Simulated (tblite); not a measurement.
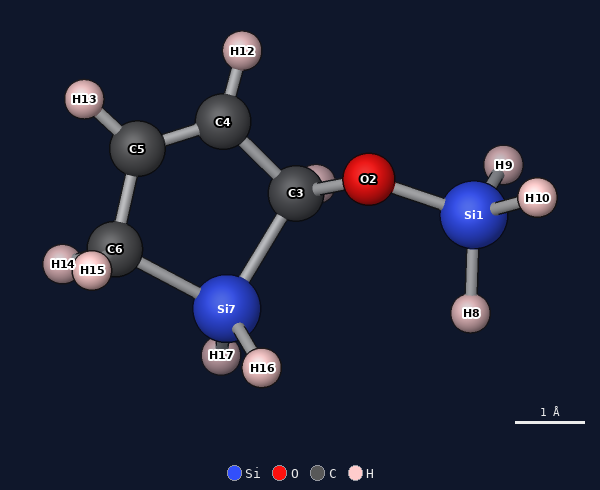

*The input geometry (ball-and-stick view, seen on its broad side; atoms are numbered from 1 in the order of the input).*

## Run report: C4H10OSi2, geometry relaxation (part 1 of 4)

C4H10OSi2, computed with GFN2-xTB geometry optimisation, gas phase (tblite 0.8.0).

It belongs to a series of runs on one base structure; here: H on C replaced by OSiH3.

### The input
```
{"job": {"kind": "relax", "xc": "GFN2-xTB", "basis": "xTB"}, "charge": 0, "multiplicity": 1}
Si     2.946300    -0.070900     0.286400
O      1.417700     0.485800     0.689600
C      0.361300     0.339800    -0.234300
C     -0.679100     1.416200     0.096500
C     -1.951300     1.050500     0.368600
C     -2.327700    -0.409800     0.302100
Si    -0.707900    -1.315900    -0.161600
H      2.857200    -1.500000    -0.064600
H      3.423800     0.683000    -0.893900
H      3.863800     0.118600     1.430000
H      0.678700     0.498400    -1.275600
H     -0.366900     2.443500     0.143100
H     -2.710900     1.790800     0.624400
H     -3.086300    -0.581500    -0.457600
H     -2.691600    -0.740700     1.279800
H     -0.244400    -2.234600     0.931900
H     -0.789500    -1.960900    -1.494800
```

The first line tells a small driver script what to run in tblite; the rest is the geometry in Å.

Machine: 1 CPU thread, shared host.

Launch command:
```bash
OMP_NUM_THREADS=1 python <driver script> task.json out
```

### Output
```
step      E/eV     max force
  0    -576.77617    1.831
  1    -576.87556    1.215
  2    -576.92175    0.681
  3    -576.94671    0.396
  4    -576.96473    0.330
  5    -576.97126    0.316
  6    -576.98674    0.267
  7    -576.99838    0.319
  8    -577.00922    0.249
  9    -577.01476    0.164
 10    -577.01887    0.175
 11    -577.02286    0.162
 12    -577.02661    0.141
 13    -577.02890    0.124
 14    -577.03051    0.138
 15    -577.03203    0.120
 16    -577.03351    0.086
 17    -577.03464    0.069
 18    -577.03539    0.069
 19    -577.03605    0.078
 20    -577.03683    0.073
 21    -577.03771    0.063
 22    -577.03863    0.066
 23    -577.03959    0.083
 24    -577.04061    0.114
 25    -577.04159    0.108
 26    -577.04234    0.065
 27    -577.04283    0.046
 28    -577.04319    0.046
 29    -577.04354    0.054
 30    -577.04386    0.047
 31    -577.04415    0.044
 32    -577.04440    0.038
 33    -577.04464    0.041
 34    -577.04485    0.038
 35    -577.04502    0.035
 36    -577.04517    0.036
 37    -577.04532    0.036
 38    -577.04546    0.029
 39    -577.04556    0.023
 40    -577.04563    0.025
 41    -577.04568    0.022
 42    -577.04574    0.023
 43    -577.04581    0.020
 44    -577.04587    0.016
 45    -577.04590    0.013
 46    -577.04592    0.010
 47    -577.04594    0.012
 48    -577.04596    0.012
 49    -577.04597    0.010
 50    -577.04599    0.009
```

### Trajectory as extended XYZ (Å, eV, eV/Å), 48 of the 51 frames kept, from step=0 to step=50
```
17
Properties=species:S:1:pos:R:3:forces:R:3 step=0 energy=-576.77617
Si    2.9463   -0.0709    0.2864   -0.7130   0.3740   0.3150
O     1.4177    0.4858    0.6896    1.5070  -0.8090  -0.6540
C     0.3613    0.3398   -0.2343   -1.4450   0.3090   0.2180
C    -0.6791    1.4162    0.0965   -1.3190  -1.0200   0.2000
C    -1.9513    1.0505    0.3686    1.3330   0.3080  -0.3640
C    -2.3277   -0.4098    0.3021    0.5640   0.1620   0.0980
Si   -0.7079   -1.3159   -0.1616    0.5890   0.1130   0.4280
H     2.8572   -1.5000   -0.0646   -0.0040   0.1210   0.0090
H     3.4238    0.6830   -0.8939   -0.0790  -0.1230   0.1640
H     3.8638    0.1186    1.4300   -0.5450   0.0840  -0.2180
H     0.6787    0.4984   -1.2756    0.3150   0.0850   0.1700
H    -0.3669    2.4435    0.1431    0.1490   0.0740   0.0070
H    -2.7109    1.7908    0.6244    0.2150  -0.2920  -0.0940
H    -3.0863   -0.5815   -0.4576   -0.2530   0.0790   0.1830
H    -2.6916   -0.7407    1.2798   -0.2410   0.0870  -0.2320
H    -0.2444   -2.2346    0.9319   -0.1590   0.3430  -0.5280
H    -0.7895   -1.9609   -1.4948    0.0840   0.1050   0.2970
17
Properties=species:S:1:pos:R:3:forces:R:3 step=1 energy=-576.87556
Si    2.9361   -0.0656    0.2909   -0.0940   0.0410  -0.0110
O     1.4393    0.4742    0.6803    0.2440  -0.4520  -0.6050
C     0.3407    0.3442   -0.2312   -0.4710   0.0750   0.1130
C    -0.6979    1.4016    0.0993    1.1030   0.4940  -0.1290
C    -1.9323    1.0549    0.3634   -1.1270  -0.3660   0.1920
C    -2.3197   -0.4075    0.3036    0.3330   0.0940  -0.0460
Si   -0.6994   -1.3143   -0.1555    0.3820   0.0790   0.2270
H     2.8571   -1.4983   -0.0645    0.0140   0.1490   0.0170
H     3.4227    0.6812   -0.8916   -0.0650  -0.1210   0.1570
H     3.8560    0.1198    1.4269   -0.5010   0.1020  -0.1410
H     0.6832    0.4996   -1.2732    0.1030   0.0860   0.3510
H    -0.3648    2.4445    0.1432   -0.0570  -0.4590  -0.0210
H    -2.7078    1.7866    0.6231    0.3450  -0.3500  -0.1430
H    -3.0900   -0.5803   -0.4550   -0.0460   0.1370   0.2890
H    -2.6950   -0.7395    1.2765   -0.1840   0.1330  -0.2030
H    -0.2467   -2.2298    0.9244   -0.0780   0.2320  -0.3680
H    -0.7883   -1.9594   -1.4906    0.0990   0.1250   0.3200
17
Properties=species:S:1:pos:R:3:forces:R:3 step=2 energy=-576.92175
Si    2.9306   -0.0627    0.2926    0.3590  -0.2100  -0.2570
O     1.4517    0.4630    0.6677   -0.5390  -0.1720  -0.3790
C     0.3254    0.3471   -0.2283    0.2520  -0.0660  -0.0410
C    -0.6900    1.4026    0.0987   -0.1050   0.2170   0.1610
C    -1.9405    1.0515    0.3640    0.1350  -0.1440  -0.0580
C    -2.3115   -0.4051    0.3035    0.0410  -0.0800  -0.0670
Si   -0.6905   -1.3125   -0.1497    0.1610   0.1340   0.0300
H     2.8573   -1.4955   -0.0642    0.0320   0.1200   0.0090
H     3.4213    0.6788   -0.8884   -0.0310  -0.0950   0.1090
H     3.8456    0.1217    1.4236   -0.4280   0.1200  -0.0400
H     0.6865    0.5013   -1.2671   -0.0170   0.0600   0.3600
H    -0.3647    2.4384    0.1429    0.0270  -0.2130  -0.0130
H    -2.7016    1.7799    0.6205    0.0640  -0.1190  -0.0620
H    -3.0921   -0.5779   -0.4498    0.0630   0.1180   0.2890
H    -2.6991   -0.7371    1.2723   -0.1350   0.1160  -0.1680
H    -0.2488   -2.2244    0.9160    0.0110   0.0910  -0.1790
H    -0.7864   -1.9570   -1.4843    0.1100   0.1230   0.3070
17
Properties=species:S:1:pos:R:3:forces:R:3 step=3 energy=-576.94671
Si    2.9337   -0.0648    0.2893    0.1480  -0.1740  -0.2470
O     1.4489    0.4551    0.6561   -0.3390  -0.1240  -0.1630
C     0.3224    0.3474   -0.2277    0.2480  -0.0610  -0.0450
C    -0.6904    1.4054    0.1014   -0.1420  -0.0630   0.1250
C    -1.9397    1.0482    0.3628    0.2060  -0.0620  -0.0520
C    -2.3073   -0.4055    0.3024    0.0080  -0.1080  -0.0200
Si   -0.6839   -1.3095   -0.1467    0.0110   0.1690  -0.0650
H     2.8579   -1.4923   -0.0639    0.0470   0.0190  -0.0190
H     3.4201    0.6761   -0.8852    0.0180  -0.0420   0.0140
H     3.8340    0.1245    1.4214   -0.3410   0.1350   0.0610
H     0.6878    0.5030   -1.2587   -0.0340   0.0770   0.1660
H    -0.3641    2.4327    0.1426    0.0800   0.0240   0.0070
H    -2.6981    1.7752    0.6184   -0.0300  -0.0550  -0.0360
H    -3.0921   -0.5750   -0.4429    0.0390   0.0860   0.1760
H    -2.7031   -0.7342    1.2676   -0.1000   0.0900  -0.1000
H    -0.2495   -2.2206    0.9094    0.0710  -0.0070  -0.0450
H    -0.7838   -1.9539   -1.4765    0.1100   0.0950   0.2410
17
Properties=species:S:1:pos:R:3:forces:R:3 step=4 energy=-576.96473
Si    2.9368   -0.0695    0.2815   -0.1210  -0.0740  -0.1360
O     1.4433    0.4437    0.6417    0.0510  -0.0850   0.1230
C     0.3220    0.3470   -0.2275    0.0960  -0.0490  -0.0370
C    -0.6910    1.4050    0.1057    0.0180  -0.1140   0.0520
C    -1.9371    1.0437    0.3612    0.1070  -0.0060  -0.0010
C    -2.3020   -0.4078    0.3015   -0.0310  -0.0540   0.0370
Si   -0.6773   -1.3026   -0.1450   -0.0990   0.1000  -0.0570
H     2.8596   -1.4894   -0.0643    0.0610  -0.1350  -0.0650
H     3.4197    0.6729   -0.8823    0.0770   0.0290  -0.1160
H     3.8153    0.1304    1.4211   -0.2610   0.1420   0.1430
H     0.6887    0.5067   -1.2482   -0.0250   0.1080  -0.1240
H    -0.3614    2.4287    0.1426    0.0810   0.1100   0.0260
H    -2.6950    1.7689    0.6154   -0.0910  -0.0120  -0.0170
H    -3.0919   -0.5703   -0.4329   -0.0190   0.0350   0.0030
H    -2.7093   -0.7294    1.2612   -0.0590   0.0370   0.0190
H    -0.2486   -2.2171    0.9020    0.1150  -0.0670   0.0550
H    -0.7787   -1.9489   -1.4638    0.1010   0.0340   0.0930
17
Properties=species:S:1:pos:R:3:forces:R:3 step=5 energy=-576.97126
Si    2.9359   -0.0721    0.2769   -0.1140  -0.0430  -0.0750
O     1.4424    0.4384    0.6387    0.1090  -0.0660   0.1760
C     0.3231    0.3461   -0.2280    0.0380  -0.0130  -0.0280
C    -0.6901    1.4040    0.1079    0.0810  -0.0650   0.0260
C    -1.9354    1.0418    0.3608    0.0380   0.0270   0.0260
C    -2.3006   -0.4092    0.3017   -0.0480  -0.0020   0.0460
Si   -0.6764   -1.2989   -0.1450   -0.0860   0.0160   0.0120
H     2.8611   -1.4905   -0.0654    0.0650  -0.1730  -0.0800
H     3.4207    0.6722   -0.8831    0.0820   0.0370  -0.1370
H     3.8046    0.1346    1.4231   -0.2540   0.1340   0.1310
H     0.6887    0.5097   -1.2466   -0.0170   0.1080  -0.1820
H    -0.3594    2.4286    0.1430    0.0630   0.0760   0.0310
H    -2.6952    1.7664    0.6141   -0.0730  -0.0210  -0.0200
H    -3.0922   -0.5682   -0.4295   -0.0390   0.0170  -0.0530
H    -2.7123   -0.7272    1.2593   -0.0450   0.0130   0.0660
H    -0.2465   -2.2168    0.9002    0.1090  -0.0470   0.0460
H    -0.7754   -1.9468   -1.4581    0.0910   0.0010   0.0150
17
Properties=species:S:1:pos:R:3:forces:R:3 step=6 energy=-576.98674
Si    2.9324   -0.0801    0.2637   -0.0070   0.0170   0.0560
O     1.4419    0.4238    0.6361    0.1440  -0.0250   0.1850
C     0.3272    0.3438   -0.2301   -0.0730   0.0830  -0.0130
C    -0.6853    1.4010    0.1141    0.1380   0.0680  -0.0200
C    -1.9305    1.0382    0.3607   -0.0740   0.0890   0.0720
C    -2.2990   -0.4122    0.3034   -0.0860   0.1230   0.0550
Si   -0.6762   -1.2905   -0.1438   -0.0130  -0.1740   0.1760
H     2.8668   -1.4984   -0.0706    0.0720  -0.1990  -0.1020
H     3.4255    0.6716   -0.8889    0.0630   0.0170  -0.1310
H     3.7709    0.1487    1.4313   -0.2400   0.0980   0.0650
H     0.6881    0.5200   -1.2475    0.0000   0.0830  -0.2010
H    -0.3531    2.4291    0.1449    0.0160  -0.0340   0.0430
H    -2.6973    1.7596    0.6101   -0.0090  -0.0290  -0.0240
H    -3.0939   -0.5625   -0.4227   -0.0630  -0.0190  -0.1500
H    -2.7211   -0.7216    1.2569   -0.0110  -0.0340   0.1490
H    -0.2385   -2.2169    0.8966    0.0820   0.0160   0.0130
H    -0.7648   -1.9416   -1.4443    0.0610  -0.0800  -0.1720
17
Properties=species:S:1:pos:R:3:forces:R:3 step=7 energy=-576.99838
Si    2.9299   -0.0869    0.2532    0.0830   0.0320   0.1130
O     1.4426    0.4118    0.6378    0.0990  -0.0010   0.0870
C     0.3308    0.3431   -0.2324   -0.1200   0.1170  -0.0010
C    -0.6800    1.3996    0.1192    0.1000   0.1310  -0.0420
C    -1.9264    1.0370    0.3618   -0.1100   0.1050   0.0830
C    -2.2999   -0.4129    0.3058   -0.0920   0.1650   0.0480
Si   -0.6768   -1.2865   -0.1401    0.0350  -0.2390   0.2090
H     2.8729   -1.5087   -0.0769    0.0790  -0.1450  -0.1000
H     3.4307    0.6713   -0.8963    0.0270  -0.0280  -0.0800
H     3.7385    0.1624    1.4397   -0.2090   0.0630   0.0130
H     0.6873    0.5301   -1.2520    0.0070   0.0420  -0.1160
H    -0.3473    2.4295    0.1473   -0.0080  -0.0870   0.0510
H    -2.6998    1.7538    0.6065    0.0370  -0.0060  -0.0170
H    -3.0963   -0.5581   -0.4199   -0.0460  -0.0300  -0.1690
H    -2.7284   -0.7176    1.2578    0.0160  -0.0460   0.1610
H    -0.2301   -2.2171    0.8944    0.0660   0.0430   0.0120
H    -0.7547   -1.9388   -1.4361    0.0370  -0.1170  -0.2520
17
Properties=species:S:1:pos:R:3:forces:R:3 step=9 energy=-577.01476
Si    2.9304   -0.0967    0.2416    0.0700  -0.0160   0.0450
O     1.4454    0.3953    0.6421   -0.0250   0.0210  -0.1610
C     0.3330    0.3458   -0.2361   -0.0870   0.0120   0.0140
C    -0.6728    1.4011    0.1252   -0.0690   0.0630  -0.0280
C    -1.9219    1.0399    0.3663   -0.0520   0.0380   0.0350
C    -2.3058   -0.4082    0.3113   -0.0140   0.0380   0.0080
Si   -0.6780   -1.2893   -0.1294    0.0100  -0.0930  -0.0190
H     2.8862   -1.5285   -0.0905    0.0900   0.0440  -0.0570
H     3.4391    0.6686   -0.9098   -0.0310  -0.1100   0.0360
H     3.6830    0.1850    1.4534   -0.0840   0.0210   0.0200
H     0.6858    0.5458   -1.2615   -0.0110  -0.0370   0.0970
H    -0.3386    2.4285    0.1536   -0.0040  -0.0230   0.0560
H    -2.7030    1.7478    0.6014    0.0350   0.1040   0.0240
H    -3.1002   -0.5529   -0.4229    0.0490  -0.0060  -0.0560
H    -2.7376   -0.7134    1.2657    0.0470  -0.0010   0.0460
H    -0.2136   -2.2170    0.8944    0.0630   0.0150   0.0710
H    -0.7383   -1.9400   -1.4350    0.0110  -0.0710  -0.1320
17
Properties=species:S:1:pos:R:3:forces:R:3 step=10 energy=-577.01887
Si    2.9324   -0.0987    0.2413   -0.0060  -0.0370  -0.0160
O     1.4461    0.3932    0.6396   -0.0410   0.0220  -0.1690
C     0.3306    0.3471   -0.2364   -0.0440  -0.0500   0.0040
C    -0.6732    1.4031    0.1253   -0.0940  -0.0090  -0.0040
C    -1.9225    1.0422    0.3684   -0.0160   0.0050   0.0070
C    -2.3079   -0.4056    0.3128    0.0260  -0.0380  -0.0060
Si   -0.6782   -1.2934   -0.1273   -0.0260  -0.0010  -0.1100
H     2.8914   -1.5318   -0.0951    0.0910   0.0780  -0.0380
H     3.4401    0.6652   -0.9119   -0.0250  -0.1100   0.0450
H     3.6701    0.1900    1.4567   -0.0340   0.0220   0.0630
H     0.6852    0.5479   -1.2616   -0.0300  -0.0460   0.1050
H    -0.3371    2.4279    0.1565    0.0060   0.0340   0.0510
H    -2.7028    1.7498    0.6011    0.0060   0.1310   0.0400
H    -3.0999   -0.5524   -0.4261    0.0740   0.0070   0.0040
H    -2.7378   -0.7130    1.2694    0.0450   0.0210  -0.0160
H    -0.2085   -2.2167    0.8968    0.0590   0.0040   0.0750
H    -0.7349   -1.9427   -1.4398    0.0080  -0.0330  -0.0360
17
Properties=species:S:1:pos:R:3:forces:R:3 step=11 energy=-577.02286
Si    2.9340   -0.1013    0.2407   -0.0690  -0.0380  -0.0400
O     1.4463    0.3910    0.6336   -0.0430   0.0210  -0.1210
C     0.3270    0.3475   -0.2367   -0.0100  -0.0870  -0.0100
C    -0.6750    1.4051    0.1254   -0.0800  -0.0620   0.0210
C    -1.9238    1.0444    0.3707    0.0050  -0.0140  -0.0160
C    -2.3092   -0.4037    0.3143    0.0570  -0.0820  -0.0170
Si   -0.6786   -1.2975   -0.1270   -0.0460   0.0570  -0.1450
H     2.8985   -1.5337   -0.1004    0.0890   0.0780  -0.0210
H     3.4406    0.6596   -0.9131   -0.0060  -0.0920   0.0300
H     3.6558    0.1956    1.4613    0.0010   0.0190   0.0860
H     0.6840    0.5492   -1.2598   -0.0530  -0.0470   0.0610
H    -0.3354    2.4276    0.1605    0.0060   0.0640   0.0430
H    -2.7022    1.7540    0.6015   -0.0140   0.1270   0.0510
H    -3.0982   -0.5517   -0.4290    0.0770   0.0130   0.0490
H    -2.7373   -0.7121    1.2726    0.0380   0.0310  -0.0630
H    -0.2022   -2.2161    0.9002    0.0430   0.0150   0.0500
H    -0.7312   -1.9460   -1.4450    0.0040  -0.0040   0.0430
17
Properties=species:S:1:pos:R:3:forces:R:3 step=12 energy=-577.02661
Si    2.9345   -0.1049    0.2393   -0.0930  -0.0140  -0.0140
O     1.4460    0.3884    0.6249   -0.0370   0.0200  -0.0320
C     0.3225    0.3466   -0.2371    0.0090  -0.0830  -0.0230
C    -0.6773    1.4065    0.1260   -0.0310  -0.0760   0.0400
C    -1.9258    1.0465    0.3730    0.0090  -0.0130  -0.0270
C    -2.3092   -0.4029    0.3155    0.0690  -0.0730  -0.0240
Si   -0.6794   -1.3010   -0.1285   -0.0420   0.0700  -0.1150
H     2.9079   -1.5346   -0.1066    0.0820   0.0470  -0.0090
H     3.4411    0.6519   -0.9141    0.0210  -0.0610   0.0000
H     3.6393    0.2023    1.4677    0.0150   0.0050   0.0700
H     0.6818    0.5500   -1.2569   -0.0750  -0.0420  -0.0230
H    -0.3335    2.4279    0.1656   -0.0060   0.0490   0.0320
H    -2.7016    1.7602    0.6027   -0.0160   0.0860   0.0530
H    -3.0951   -0.5504   -0.4309    0.0560   0.0070   0.0650
H    -2.7365   -0.7104    1.2747    0.0280   0.0230  -0.0830
H    -0.1948   -2.2145    0.9041    0.0130   0.0450   0.0000
H    -0.7269   -1.9495   -1.4493   -0.0030   0.0100   0.0880
17
Properties=species:S:1:pos:R:3:forces:R:3 step=13 energy=-577.02890
Si    2.9335   -0.1074    0.2384   -0.0670   0.0140   0.0260
O     1.4450    0.3868    0.6184   -0.0310   0.0160   0.0360
C     0.3194    0.3447   -0.2378    0.0080  -0.0400  -0.0280
C    -0.6789    1.4065    0.1272    0.0150  -0.0500   0.0400
C    -1.9273    1.0475    0.3740    0.0040   0.0020  -0.0210
C    -2.3079   -0.4034    0.3158    0.0520  -0.0210  -0.0230
Si   -0.6802   -1.3022   -0.1310   -0.0180   0.0430  -0.0470
H     2.9155   -1.5343   -0.1108    0.0730   0.0110  -0.0020
H     3.4419    0.6457   -0.9147    0.0360  -0.0380  -0.0190
H     3.6284    0.2067    1.4728    0.0080  -0.0080   0.0360
H     0.6791    0.5499   -1.2553   -0.0820  -0.0350  -0.0860
H    -0.3325    2.4283    0.1694   -0.0190   0.0060   0.0240
H    -2.7011    1.7653    0.6043    0.0010   0.0300   0.0460
H    -3.0923   -0.5495   -0.4307    0.0230  -0.0050   0.0450
H    -2.7356   -0.7089    1.2745    0.0190   0.0030  -0.0650
H    -0.1899   -2.2123    0.9060   -0.0100   0.0700  -0.0400
H    -0.7241   -1.9515   -1.4504   -0.0100   0.0030   0.0770
17
Properties=species:S:1:pos:R:3:forces:R:3 step=14 energy=-577.03051
Si    2.9317   -0.1085    0.2385   -0.0240   0.0330   0.0470
O     1.4436    0.3862    0.6149   -0.0260   0.0080   0.0640
C     0.3177    0.3428   -0.2387   -0.0010   0.0120  -0.0290
C    -0.6795    1.4057    0.1287    0.0390  -0.0110   0.0270
C    -1.9283    1.0481    0.3742    0.0000   0.0140  -0.0070
C    -2.3059   -0.4040    0.3154    0.0200   0.0330  -0.0180
Si   -0.6808   -1.3021   -0.1335    0.0080   0.0120   0.0170
H     2.9215   -1.5337   -0.1132    0.0620  -0.0110   0.0040
H     3.4430    0.6412   -0.9152    0.0380  -0.0250  -0.0210
H     3.6222    0.2091    1.4764   -0.0040  -0.0170   0.0070
H     0.6758    0.5490   -1.2559   -0.0780  -0.0290  -0.1100
H    -0.3324    2.4285    0.1721   -0.0250  -0.0330   0.0200
H    -2.7006    1.7690    0.6062    0.0220  -0.0180   0.0360
H    -3.0901   -0.5490   -0.4297   -0.0090  -0.0170   0.0110
H    -2.7346   -0.7079    1.2730    0.0140  -0.0170  -0.0320
H    -0.1873   -2.2095    0.9063   -0.0200   0.0790  -0.0560
H    -0.7227   -1.9527   -1.4495   -0.0150  -0.0140   0.0400
17
Properties=species:S:1:pos:R:3:forces:R:3 step=15 energy=-577.03203
Si    2.9296   -0.1088    0.2395    0.0190   0.0380   0.0460
O     1.4415    0.3861    0.6132   -0.0180  -0.0030   0.0550
C     0.3164    0.3413   -0.2402   -0.0080   0.0560  -0.0260
C    -0.6796    1.4046    0.1305    0.0430   0.0260   0.0040
C    -1.9290    1.0489    0.3742    0.0010   0.0180   0.0090
C    -2.3039   -0.4040    0.3147   -0.0190   0.0690  -0.0130
Si   -0.6814   -1.3016   -0.1356    0.0270  -0.0040   0.0590
H     2.9280   -1.5333   -0.1152    0.0490  -0.0160   0.0140
H     3.4447    0.6366   -0.9160    0.0310  -0.0180  -0.0090
H     3.6172    0.2106    1.4797   -0.0130  -0.0210  -0.0120
H     0.6711    0.5474   -1.2586   -0.0630  -0.0210  -0.1000
H    -0.3329    2.4282    0.1750   -0.0190  -0.0540   0.0180
H    -2.6998    1.7721    0.6087    0.0380  -0.0550   0.0260
H    -3.0883   -0.5490   -0.4286   -0.0360  -0.0220  -0.0230
H    -2.7333   -0.7075    1.2709    0.0100  -0.0310   0.0020
H    -0.1855   -2.2054    0.9055   -0.0200   0.0700  -0.0500
H    -0.7220   -1.9540   -1.4478   -0.0190  -0.0320  -0.0010
```

The GFN2-xTB geometry optimisation behind this (17 atoms in its input) took 0.29 s of wall time on one thread of Arm Neoverse V2, with a peak memory of 0.18 GiB. The machine was shared with other jobs, which can slow a run.
